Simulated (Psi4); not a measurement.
**Excited-state calculation, with input and output: SnH$_{4}$ (part 1 of 2)**

System: SnH$_{4}$, SMILES [H][Sn]([H])([H])[H].
Method: EOM-CCSD/LANL2DZ, RHF, core potentials LANL2DZ (Psi4 1.11).

The geometry comes from this level: GFN2-xTB.

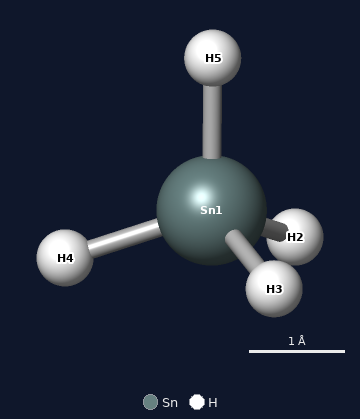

*The structure (ball-and-stick view, seen at a tilt; atoms are numbered from 1 in the order of the input). Sticks mark near contacts.*

Bond lengths as drawn: H–Sn 1.64 Å.

The input (calc.dat):
```
memory 1.6 GB

molecule geom {
  0 1
  Sn
  H 1 r2
  H 1 r3 2 a3
  H 1 r4 3 a4 2 d4
  H 1 r5 3 a5 2 d5

  r2 = 1.638853
  r3 = 1.638367
  a3 = 109.32766
  r4 = 1.638786
  a4 = 109.44585
  d4 = 119.96289
  r5 = 1.637684
  a5 = 109.49448
  d5 = -119.95246
  units angstrom
  symmetry c1
}

set basis LANL2DZ
set scf_type pk
set num_frozen_docc 0
set roots_per_irrep [3]

energy('eom-ccsd')
print_variables()
```

Command:
```bash
psi4 -n 1 calc.dat calc.out
```

The program's output:
```
Psi4 1.11 release

   => Loading Basis Set <=

    Name: LANL2DZ
    Role: ORBITAL
    Keyword: BASIS

    !!!  WARNING: ECP capability is in beta. Please check occupations closely.  !!!

         ---------------------------------------------------------
                                   SCF
                              RHF Reference
                        1 Threads,   1525 MiB Core
         ---------------------------------------------------------

  ==> Geometry <==

    Molecular point group: c1
    Full point group: C1

    Geometry (in Angstrom), charge = 0, multiplicity = 1:

       Center              X                  Y                   Z               Mass
    ------------   -----------------  -----------------  -----------------  -----------------
         SN           0.000009443717    -0.000040126526    -0.000019648071   119.902201630000
         H            0.000009443717    -0.000040126526     1.638833351929     1.007825032230
         H            0.000009443717     1.545990611576    -0.542269944092     1.007825032230
         H           -1.338763229419    -0.770307536004    -0.547738007592     1.007825032230
         H            1.337620811192    -0.770869046234    -0.546487844765     1.007825032230

  Running in c1 symmetry.

  Rotational constants: A =      2.33826  B =      2.33704  C =      2.33461 [cm^-1]
  Rotational constants: A =  70099.12149  B =  70062.70357  C =  69989.88670 [MHz]
  Nuclear repulsion =    6.354379545638456

  Charge       = 0
  Multiplicity = 1
  Electrons    = 8
  Nalpha       = 4
  Nbeta        = 4

  ==> Algorithm <==

  SCF Algorithm Type is PK.
  DIIS enabled.
  MOM disabled.
  Fractional occupation disabled.
  Guess Type is SAD.
  Energy threshold   = 1.00e-08
  Density threshold  = 1.00e-08
  Integral threshold = 1.00e-12

  ==> Primary Basis <==

  Basis Set: LANL2DZ
    Blend: LANL2DZ
    Number of shells: 12
    Number of basis functions: 16
    Number of Cartesian functions: 16
    Spherical Harmonics?: false
    Max angular momentum: 1

  Core potential: LANL2DZ
    Number of shells: 4
    Number of ECP primitives: 20
    Number of ECP core electrons: 46
    Max angular momentum: 3

  ==> Integral Setup <==

  Using in-core PK algorithm.
   Calculation information:
      Number of atoms:                   5
      Number of AO shells:              12
      Number of primitives:             22
      Number of atomic orbitals:        16
      Number of basis functions:        16

      Integral cutoff                 1.00e-12
      Number of threads:                 1

  Performing in-core PK
  Using 18632 doubles for integral storage.
  We computed 3081 shell quartets total.
  Whereas there are 3081 unique shell quartets.

  ==> DiskJK: Disk-Based J/K Matrices <==

    J tasked:                  Yes
    K tasked:                  Yes
    wK tasked:                  No
    Memory [MiB]:             1144
    Schwarz Cutoff:          1E-12

  Minimum eigenvalue in the overlap matrix is 6.4839710773E-02.
  Reciprocal condition number of the overlap matrix is 2.0710522074E-02.
    Using symmetric orthogonalization.

  ==> Pre-Iterations <==

  SCF Guess: Superposition of Atomic Densities via on-the-fly atomic UHF (no occupation information).

   -------------------------
    Irrep   Nso     Nmo
   -------------------------
     A         16      16
   -------------------------
    Total      16      16
   -------------------------

  ==> Iterations <==

                        Total Energy        Delta E     RMS |[F,P]|

   @RHF iter SAD:    -4.72344494716707   -4.72344e+00   0.00000e+00
   @RHF iter   1:    -5.50617863041061   -7.82734e-01   4.37433e-03 DIIS/ADIIS
   @RHF iter   2:    -5.51198561017015   -5.80698e-03   9.77447e-04 DIIS/ADIIS
   @RHF iter   3:    -5.51233394072331   -3.48331e-04   6.43228e-05 DIIS
   @RHF iter   4:    -5.51233544003859   -1.49932e-06   5.48222e-06 DIIS
   @RHF iter   5:    -5.51233545327887   -1.32403e-08   8.34185e-07 DIIS
   @RHF iter   6:    -5.51233545363387   -3.54998e-10   1.83479e-08 DIIS
   @RHF iter   7:    -5.51233545363403   -1.61648e-13   3.33030e-09 DIIS
  Energy and wave function converged.

  ==> Post-Iterations <==

    Orbital Energies [Eh]
    ---------------------

    Doubly Occupied:

       1A     -0.693545     2A     -0.457268     3A     -0.457105
       4A     -0.456837

    Virtual:

       5A      0.148924     6A      0.149223     7A      0.149265
       8A      0.245871     9A      0.354044    10A      0.354117
      11A      0.354219    12A      1.120104    13A      1.276618
      14A      1.276652    15A      1.276715    16A     12.341854

    Final Occupation by Irrep:
              A
    DOCC [     4 ]
    NA   [     4 ]
    NB   [     4 ]

  @RHF Final Energy:    -5.51233545363403

   => Energetics <=

    Nuclear Repulsion Energy =              6.3543795456384560
    One-Electron Energy =                 -19.6039198833366584
    Two-Electron Energy =                   7.7372048840641696
    Total Energy =                         -5.5123354536340337

Computation Completed

Properties will be evaluated at   0.000000,   0.000000,   0.000000 [a0]

Properties computed using the SCF density matrix

 Multipole Moments:

 ------------------------------------------------------------------------------------
     Multipole            Electronic (a.u.)      Nuclear  (a.u.)        Total (a.u.)
 ------------------------------------------------------------------------------------

 L = 1.  Multiply by 2.5417464519 to convert [e a0] to [Debye]
 Dipole X            :          0.0028770           -0.0020518            0.0008252
 Dipole Y            :         -0.0119574            0.0087181           -0.0032393
 Dipole Z            :         -0.0058925            0.0042688           -0.0016237
 Magnitude           :                                                    0.0037163

 ------------------------------------------------------------------------------------

	total time  =          0 seconds =       0.00 minutes
 MINTS: Wrapper to libmints.

   Calculation information:
      Number of threads:                 1
      Number of atoms:                   5
      Number of AO shells:              12
      Number of SO shells:              12
      Number of primitives:             22
      Number of atomic orbitals:        16
      Number of basis functions:        16

      Number of irreps:                  1
      Integral cutoff                 1.00e-12
      Number of functions per irrep: [  16 ]

 OEINTS: Overlap, kinetic, potential, dipole, and quadrupole integrals
         stored in file 35.

      Computing two-electron integrals...done
      Computed 7704 non-zero two-electron integrals.
        Stored in file 33.

	Wfn Parameters:
	--------------------
	Wavefunction         = CCSD
	Number of irreps     = 1
	Number of MOs        = 16
	Number of active MOs = 16
	AO-Basis             = NONE
	Semicanonical        = false
	Reference            = RHF
	Print Level          = 1

	IRREP	# MOs	# FZDC	# DOCC	# SOCC	# VIRT	# FZVR
	-----	-----	------	------	------	------	------
	 A	   16	    0	    4	    0	    12	    0
	Transforming integrals...
	IWL integrals will be deleted.
	(OO|OO)...
	Presorting SO-basis two-electron integrals.
	Sorting File: SO Ints (nn|nn) nbuckets = 1
	Constructing frozen core operators
	Starting first half-transformation.
	Sorting half-transformed integrals.
	First half integral transformation complete.
	Starting second half-transformation.
	Two-electron integral transformation complete.
	(OO|OV)...
	Starting second half-transformation.
	Two-electron integral transformation complete.
	(OO|VV)...
	Starting second half-transformation.
	Two-electron integral transformation complete.
	(OV|OO)...
	Starting first half-transformation.
	Sorting half-transformed integrals.
	First half integral transformation complete.
	Starting second half-transformation.
	Two-electron integral transformation complete.
	(OV|OV)...
	Starting second half-transformation.
	Two-electron integral transformation complete.
	(OV|VV)...
	Starting second half-transformation.
	Two-electron integral transformation complete.
	(VV|OO)...
	Starting first half-transformation.
	Sorting half-transformed integrals.
	First half integral transformation complete.
	Starting second half-transformation.
	Two-electron integral transformation complete.
	(VV|OV)...
	Starting second half-transformation.
	Two-electron integral transformation complete.
	(VV|VV)...
	Starting second half-transformation.
	Two-electron integral transformation complete.
	Frozen core energy     =      0.00000000000000

	Size of irrep 0 of <ab|cd> integrals:      0.021 (MW) /      0.166 (MB)
	Total:                                     0.021 (MW) /      0.166 (MB)

	Size of irrep 0 of <ia|bc> integrals:      0.007 (MW) /      0.055 (MB)
	Total:                                     0.007 (MW) /      0.055 (MB)

	Size of irrep 0 of tijab amplitudes:       0.002 (MW) /      0.018 (MB)
	Total:                                     0.002 (MW) /      0.018 (MB)

	Nuclear Rep. energy          =      6.35437954563846
	SCF energy                   =     -5.51233545363403
	One-electron energy          =    -19.60391988927248
	Two-electron energy          =      7.73720489000000
	Reference energy             =     -5.51233545363403

	total time  =          0 seconds =       0.00 minutes
            **************************
            *                        *
            *        CCENERGY        *
            *                        *
            **************************

    Nuclear Rep. energy (wfn)     =    6.354379545638456
    SCF energy          (wfn)     =   -5.512335453634034
    Reference energy    (file100) =   -5.512335453634029

    Input parameters:
    -----------------
    Wave function   =     CCSD
    Reference wfn   =     RHF
    Brueckner       =     No
    Memory (Mbytes) =     1600.0
    Maxiter         =     50
    R_Convergence   =     1.0e-07
    E_Convergence   =     1.0e-06
    Restart         =     Yes
    DIIS            =     Yes
    AO Basis        =     NONE
    ABCD            =     NEW
    Cache Level     =     2
    Cache Type      =     LOW
    Print Level     =     1
    Num. of threads =     1
    # Amps to Print =     10
    Print MP2 Amps? =     No
    Analyze T2 Amps =     No
    Print Pair Ener =     No
    Local CC        =     No
    SCS-MP2         =     False
    SCSN-MP2        =     False
    SCS-CCSD        =     False

MP2 correlation energy -0.0533800126186748
                Solving CC Amplitude Equations
                ------------------------------
  Iter             Energy              RMS        T1Diag      D1Diag    New D1Diag    D2Diag
  ----     ---------------------    ---------   ----------  ----------  ----------   --------
     0        -0.053380012618675    0.000e+00    0.000000    0.000000    0.000000    0.086013
     1        -0.067900569892489    5.168e-02    0.004551    0.006805    0.006805    0.114447
     2        -0.075505879119624    2.063e-02    0.008648    0.013053    0.013053    0.131351
     3        -0.075661114465050    3.098e-03    0.009614    0.014598    0.014598    0.132068
     4        -0.075688507668855    6.442e-04    0.009771    0.014876    0.014876    0.131939
     5        -0.075687092917254    1.856e-04    0.009797    0.014935    0.014935    0.131835
     6        -0.075686724234926    4.714e-05    0.009797    0.014941    0.014941    0.131813
     7        -0.075687953599431    1.045e-05    0.009796    0.014941    0.014941    0.131815
     8        -0.075687790051925    2.010e-06    0.009796    0.014940    0.014940    0.131814
     9        -0.075687791572608    4.132e-07    0.009796    0.014940    0.014940    0.131814
    10        -0.075687789453244    6.003e-08    0.009796    0.014940    0.014940    0.131814

    Iterations converged.

    Largest TIA Amplitudes:
              3   0        -0.0126983890
              1   2         0.0126552632
              2   1        -0.0126366992
              0   3         0.0094133203
              3   9        -0.0062800221
              1  10        -0.0056236063
              2   8        -0.0052897357
              1   8        -0.0048918337
              2   9         0.0040243118
              2  10         0.0036410703

    Largest TIjAb Amplitudes:
      1   1   2   2        -0.0444310232
      3   3   3   3        -0.0399319268
      2   2   3   3        -0.0398692557
      1   1   3   3        -0.0398366610
      3   3   0   0        -0.0378417221
      2   2   1   1        -0.0339876944
      1   1   6   6        -0.0316243351
      3   3   4   4        -0.0298695752
      2   2   5   5        -0.0294156077
      0   0   3   3        -0.0253595270

    SCF energy       (wfn)                    =   -5.512335453634034
    Reference energy (file100)                =   -5.512335453634029

    Opposite-spin MP2 correlation energy      =   -0.051312714377396
    Same-spin MP2 correlation energy          =   -0.002067298241279
    Singles MP2 correlation energy            =   -0.000000000000000
    MP2 correlation energy                    =   -0.053380012618675
      * MP2 total energy                      =   -5.565715466252704

    Opposite-spin CCSD correlation energy     =   -0.073018602730284
    Same-spin CCSD correlation energy         =   -0.002669186722959
    Singles CCSD correlation energy           =    0.000000000000000
    CCSD correlation energy                   =   -0.075687789453244
      * CCSD total energy                     =   -5.588023243087274

			**************************
			*                        *
			*         CCHBAR         *
			*                        *
			**************************

	**********************************************************
	*  CCEOM: An Equation of Motion Coupled Cluster Program  *
	**********************************************************

	Nuclear Rep. energy (wfn)     =    6.354379545638456
	SCF energy          (wfn)     =   -5.512335453634034
	Reference energy    (file100) =   -5.512335453634029
	CCSD energy         (file100) =   -0.075687789453244

	Input parameters:
	-----------------
	Reference wfn   =     RHF
	Reference EOM wfn=     RHF
	Memory (Mbytes) =  1600.0
	ABCD            =     NEW
	Cache Level     =    2
	Cache Type      =     LRU
	Num. of threads =     1
	Local CC        =     No

	CCEOM parameters:
	-----------------
	States sought per irrep     = A 3,
	Max. number of iterations   =    80
	Vectors stored per root     =    12
	Print HbarSS iterations?    =     0
	Excitation range for HBarSS =     2
	Eigenvalue tolerance        = 1.0e-06
	Eigenvalue toleranceSS      = 1.0e-06
	Residual vector tolerance   = 1.0e-06
	Residual vector toleranceSS = 1.0e-06
	Complex tolerance           = 1.0e-12
	Root for properties         =     3
	Sym of state for properties =      A
	Guess vectors taken from    = SINGLES
	Restart EOM CC3             = NO
	Collapse with last vector   = YES
```

The Psi4 run behind this (5 atoms in its input) took 2.8 s on one thread of AMD EPYC 9R45 (Zen 5). The host was shared with other jobs, which can slow a run.
